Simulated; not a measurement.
# Hg2Ir: single-point calculation

The run: single-point calculation of Hg2Ir (Imma, 6 atoms in the cell). Method and program: DFT PBE, scalar-relativistic, plane waves, PAW, no spin polarisation.

The structure was made by swapping elements on the sites of another compound; it need not be a known phase. It belongs to a series of runs on one base structure; here: the structure that the rattled cubic Laves (C15) type (Fd-3m, No. 227) fell into.

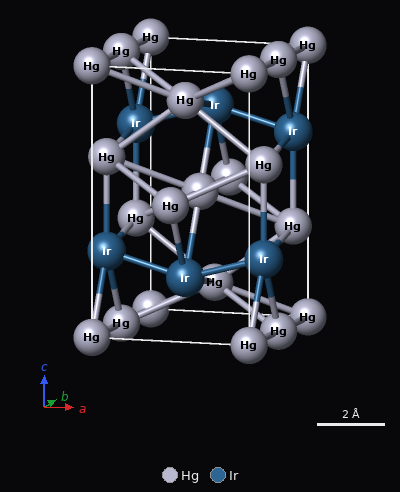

*The structure (ball-and-stick view of the cell 2 times as large as that of the calculation, set on its symmetry axes, seen slightly off an axis).*

**Results in brief**

| quantity | value |
| --- | --- |
| outcome | converged |
| space group (tolerance 0.01 Å) | Imma (74) |
| electrons treated | 114 |
| free energy | −79121.5130 eV |
| Fermi energy | 17.855 eV |
| gap on the k-point mesh | none (metallic) |
| pressure | 0.00 GPa |
| largest force (length of the vector) | 0.019 eV/Å |
| hardware | 1 thread of Arm Neoverse V1, 24 GiB of memory available, shared host |
| wall time | 19 s |
| peak memory | 0.55 GiB |

**Remarks**

Spin–orbit coupling is left out, which matters for Hg and Ir.

**Input file**
```yaml
crystal:
  lattice:
    - [-2.4949198563, 2.8742571393, 4.1551698136]
    - [2.4949198563, -2.8742571393, 4.1551698136]
    - [2.4949198563, 2.8742571393, -4.1551698136]
  atoms:
    - { symbol: Hg, position: [0.5, 0.0, 0.5] }
    - { symbol: Hg, position: [0.0, 0.0, 0.0] }
    - { symbol: Hg, position: [0.8891095982, 0.6391095982, 0.25] }
    - { symbol: Hg, position: [0.1108904018, 0.3608904018, 0.75] }
    - { symbol: Ir, position: [0.4586983933, 0.7086983933, 0.75] }
    - { symbol: Ir, position: [0.5413016067, 0.2913016067, 0.25] }
basis:
  ecutwfc: 420
kpoints:
  mp_grid: { grid: [6, 6, 6] }
hamiltonian:
  xc: pbe
scf:
  occupations: { method: gaussian, width: 0.1 }
  lower_state_search: "off"
output:
  forces: true
  stress: true
  eigenvalues: true
```

Run as:
```bash
dft run input.yaml --threads 1 --pin off --max-ram 2560MiB --backend cpu --events-out ev --progress --plain --runs-dir out
```

**The program's output**
```
Engine: dft, aarch64-unknown-linux-gnu
Pseudopotentials: kind: paw
Pseudopotential: Hg, paw, valence charge 20, recommended cutoff 420 eV (normal), Hg.paw
Pseudopotential: Ir, paw, valence charge 17, recommended cutoff 420 eV (normal), Ir.paw
Functional definition: PBE
  parameter kappa = 0.804
  parameter beta = 0.06672455060314922
  exchange = pbe_x(kappa = kappa, mu = beta*pi^2/3)
  correlation = pbe_c(beta = beta)
Crystal: 6 atoms, lattice volume = 119.188 Å³
Basis set: ecut = 420 eV, 2337 PW (Γ), exchange–correlation on 80×80×80 points (8 copies of the dense FFT grid, shifted against one another)
Bands: 69, of which v1, the nominal top of the filled ones, is band 57 counted from 1 (56 counted from 0)
Symmetry: 8 space group operations
Space group: Imma (ITA 74), of the structure as read, at distance tolerance 4.9e-5 Å
k-points: 46 of 216
Non-local potential: Hg, projectors of the file, l = 0: 3, l = 1: 2, l = 2: 2, l = 3: 1
Non-local potential: Ir, projectors of the file, l = 0: 3, l = 1: 2, l = 2: 2, l = 3: 1
PAW form: soft (Blöchl's): semilocal exchange-correlation on the pseudo side does not see the compensation charge
PAW one-centre angular grid: Hg, 590 points (default); XC on 64 Gauss nodes
PAW one-centre angular grid: Ir, 590 points (default); XC on 64 Gauss nodes
Initial density: superposition of atomic densities (neutral atoms: chi_scale 0, normalization atom), corrected by the library's trained network
Initial wavefunctions: pseudopotential atomic-orbital guess
Functional: x = pbe(κ = 0.804, μ = 0.2195149727645171), c = pbe(β = 0.06672455060314922)
SCF iter   1: F=—  HF=-79121.525321 eV  |F-HF|=—  |Δ(HF+E_count)|=         —  Δρ=7.92e-3  dr2=1.11e-1  ethr=1.77e-3  ⟨swp⟩=5.5  Hψ=10435  notcnv=0  defer=72
preconditioner: auto → Kerker (q_TF=auto, 2.708 Å⁻¹)  [metal: Δε(μ)=0.013 eV  Ē_g=10.217 eV  σ=0.100 eV  W_gap=0.07  n_scr=46 (ndim 8)  ℏωp=27.6 eV  f_vac=0.000  D(μ)=5.24/eV (n_scr^D=46)]
SCF iter   2: F=—  HF=-79121.517493 eV  |F-HF|=—  |Δ(HF+E_count)|=   7.83e-3  Δρ=3.69e-3  dr2=3.50e-2  ethr=9.76e-5  ⟨swp⟩=1.0  Hψ=3680  notcnv=0  defer=82
SCF iter   3: F=—  HF=-79121.513422 eV  |F-HF|=—  |Δ(HF+E_count)|=   4.07e-3  Δρ=9.65e-4  dr2=2.30e-3  ethr=3.07e-5  ⟨swp⟩=1.6  Hψ=3056  notcnv=0  defer=82
SCF iter   4: F=—  HF=-79121.512990 eV  |F-HF|=—  |Δ(HF+E_count)|=   4.32e-4  Δρ=2.22e-4  dr2=9.69e-5  ethr=2.02e-6  ⟨swp⟩=2.1  Hψ=4122  notcnv=0  defer=82
SCF iter   5: F=—  HF=-79121.512986 eV  |F-HF|=—  |Δ(HF+E_count)|=   4.10e-6  Δρ=6.89e-5  dr2=6.25e-6  ethr=8.50e-8  ⟨swp⟩=2.1  Hψ=4326  notcnv=0  defer=82
SCF iter   6: F=—  HF=-79121.512986 eV  |F-HF|=—  |Δ(HF+E_count)|=   7.06e-8  Δρ=1.63e-5  dr2=3.87e-7  ethr=5.48e-9  ⟨swp⟩=2.4  Hψ=4087  notcnv=0  defer=82
SCF iter   7: F=-79121.512986 eV  HF=-79121.512986 eV  |F-HF|=1.28e-8  |Δ(HF+E_count)|=   3.11e-9  Δρ=4.67e-6  dr2=3.58e-8  ethr=8.77e-11  ⟨swp⟩=9.4  Hψ=13812  notcnv=0
SCF 1 converged in 7 iterations: F = -79121.512986 eV  dr2 = 3.58e-8
  greatest PAW one-centre occupation: 1.000 electrons in one spin orbital (limit 2), on the Hg atom at site 3 (counted from 0), in its partial waves of l = 0
```

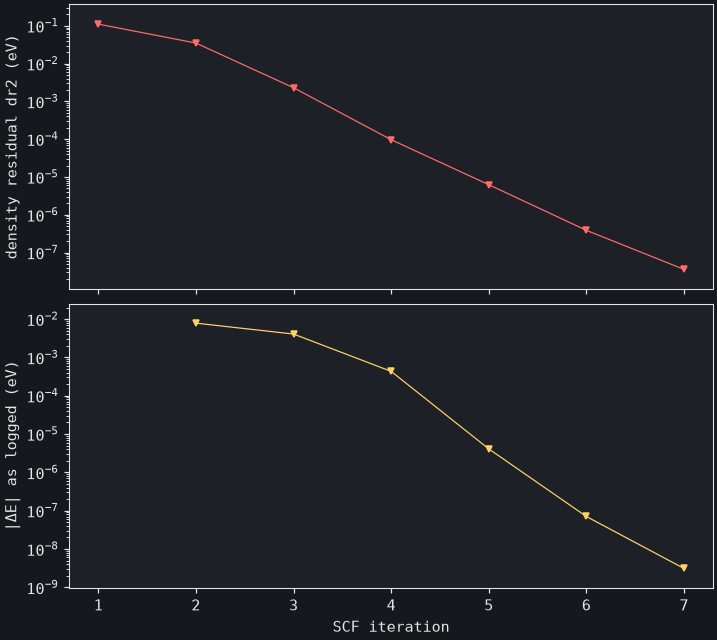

*Convergence of the self-consistent field: density residual dr2 and size of the energy change against the SCF iteration.*

The residual falls at every step.

```
SCF converged after 7 iterations
Free energy (F): -79121.512986 eV
Harris-Foulkes:  -79121.512986 eV  (|F-HF|=1.28e-8)
Internal energy: -79121.483671 eV  (E = F + TS)
E sigma→0 (E₀):  -79121.498328 eV
Entropy (-TS):   -0.029315 eV (-4.886 meV/atom)
Fermi energy:    17.854830 eV
--- Per-component energies (eV) ---
  E_band       = -1718.841156
  E_kinetic    = 3659.424138
  E_local      = -11980.374040  (includes V_loc(G=0)·N_el)
  E_nonlocal   = 436.298652
  E_hartree    = 5019.931905
  E_xc         = -1416.374031
  E_vxc        = -1647.814115  (∫ρ·V_xc dr)
  E_paw        = -58223.053922  (= ΣΔE_a)
  E_vpaw       = -2226.242767  (= ΣTr[D̂ρ^β])
  E_aug_tail   = 0.003826  (compensation charges beyond the density's cutoff)
  E_ewald      = -16617.340198
  E_smearing   = -0.029315  (= −TS)
  E_closure    = -0.000000  (closes the sum)
  Σ components = -79121.512986   (vs F -79121.512986, Δ=0.00e0)
--- Forces (eV/Å), atoms counted from 1 ---
  atom   1  Hg     0.00000000    -0.00000000    -0.00000000
  atom   2  Hg     0.00000000    -0.00000000     0.00000000
  atom   3  Hg     0.00000000     0.00000000     0.01557572
  atom   4  Hg     0.00000000    -0.00000000    -0.01557572
  atom   5  Ir     0.00000000     0.00000000     0.01891550
  atom   6  Ir     0.00000000    -0.00000000    -0.01891550
  max |Σ_I F_I| component: 3.47e-18 eV/Å
--- Stress (GPa, compression-positive) ---
        0.045587      -0.000000       0.000000
       -0.000000       0.009573      -0.000000
        0.000000      -0.000000      -0.052953
  P = ⅓ Tr σ = 0.0007 GPa (0.007 kbar)
--- Band table (eV; the first three rows and the last of 46) ---
  k-point 0: bands = ["-97.2666", "-97.2639", "-97.1202", "-97.1195", "-73.7810", "-73.7388", "-45.8029", "-45.7239", "-45.7027", "-45.6966", "-45.6931", "-45.6854", "-45.5990", "-45.5773", "-45.5609", "-45.5501", "-45.5433", "-45.5431", "-31.1153", "-30.6059", "-30.6057", "-30.5905", "-30.5382", "-30.5028", "8.0968", "9.3502", "9.5335", "9.7557", "10.1995", "10.3950", "10.4653", "10.4794", "10.5035", "10.5456", "10.7906", "10.8043", "10.8158", "10.9227", "11.0055", "11.1055", "11.1788", "11.2659", "11.2999", "11.9465", "11.9644", "13.4105", "14.6408", "14.6541", "14.7757", "15.0843", "15.2622", "15.7661", "16.0691", "16.7536", "17.5195", "18.0229", "18.0945", "18.2164", "19.7449", "19.9592", "20.3588", "20.8978", "20.9753", "21.5794", "21.7853", "22.2735", "22.7877", "23.7812", "24.7671"]
  k-point 1: bands = ["-97.2664", "-97.2641", "-97.1202", "-97.1195", "-73.7782", "-73.7416", "-45.7976", "-45.7287", "-45.7016", "-45.6962", "-45.6940", "-45.6866", "-45.5975", "-45.5799", "-45.5595", "-45.5506", "-45.5434", "-45.5429", "-31.0798", "-30.6215", "-30.6015", "-30.6001", "-30.5429", "-30.5148", "8.4448", "9.5118", "9.6557", "9.8505", "9.9996", "10.2096", "10.3862", "10.5012", "10.5237", "10.6729", "10.7528", "10.7685", "10.8225", "10.9543", "11.0120", "11.0966", "11.1612", "11.2586", "11.4378", "11.7972", "11.8372", "13.3574", "14.2708", "14.7119", "14.7904", "14.9016", "15.4107", "15.7627", "16.0728", "16.6919", "17.0226", "17.4862", "17.6877", "18.2121", "18.6271", "19.9691", "20.5945", "21.1421", "21.2146", "21.7755", "22.5911", "23.1456", "23.4390", "25.1019", "26.8874"]
  k-point 2: bands = ["-97.2659", "-97.2645", "-97.1200", "-97.1197", "-73.7705", "-73.7494", "-45.7830", "-45.7426", "-45.6994", "-45.6958", "-45.6947", "-45.6893", "-45.5942", "-45.5854", "-45.5565", "-45.5518", "-45.5433", "-45.5426", "-30.9825", "-30.7152", "-30.5894", "-30.5843", "-30.5555", "-30.5378", "9.3507", "9.8238", "9.8654", "9.9749", "10.0105", "10.2160", "10.2415", "10.3429", "10.4872", "10.6719", "10.7008", "10.7443", "10.7467", "10.9193", "11.0132", "11.0831", "11.2628", "11.4048", "11.4366", "11.4749", "11.6604", "13.4734", "13.5182", "14.3771", "14.6541", "14.6732", "15.2612", "15.5213", "15.9680", "16.0362", "16.9784", "16.9869", "17.4629", "17.4678", "17.7886", "18.9564", "21.5412", "22.0998", "22.3199", "24.1249", "24.2126", "25.1410", "25.2640", "26.2903", "26.6483"]
  k-point 45: bands = ["-97.2666", "-97.2639", "-97.1202", "-97.1195", "-73.7810", "-73.7388", "-45.8026", "-45.7237", "-45.7035", "-45.6965", "-45.6931", "-45.6852", "-45.5955", "-45.5799", "-45.5599", "-45.5516", "-45.5454", "-45.5414", "-31.1153", "-30.6072", "-30.6064", "-30.5894", "-30.5378", "-30.5027", "8.9719", "9.6089", "9.6781", "9.7841", "9.9271", "9.9467", "10.1987", "10.4047", "10.4800", "10.5683", "10.6161", "11.0401", "11.0551", "11.1409", "11.2283", "11.2843", "11.2858", "11.5098", "11.6553", "11.8937", "11.9313", "11.9911", "12.5892", "14.9981", "15.2296", "15.2422", "15.5141", "15.5675", "15.6750", "16.2927", "16.6476", "16.7576", "16.7757", "18.0181", "18.0326", "20.3074", "22.3099", "23.4188", "23.6893", "23.9305", "24.0974", "24.1271", "24.9933", "25.6089", "26.4774"]
```

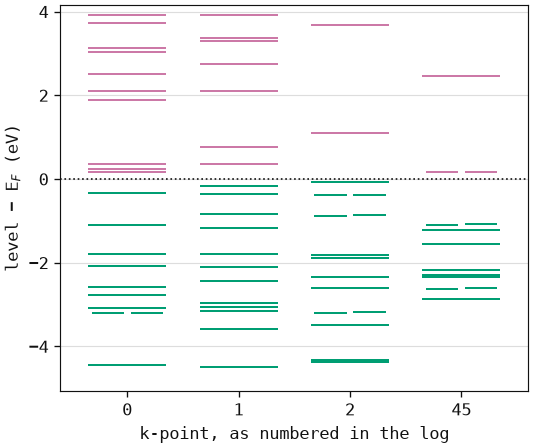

*Kohn–Sham levels near the Fermi level (dotted) at the few k-points that the log prints; levels within 0.02 eV of each other stand side by side.*

The system is metallic on the full mesh.
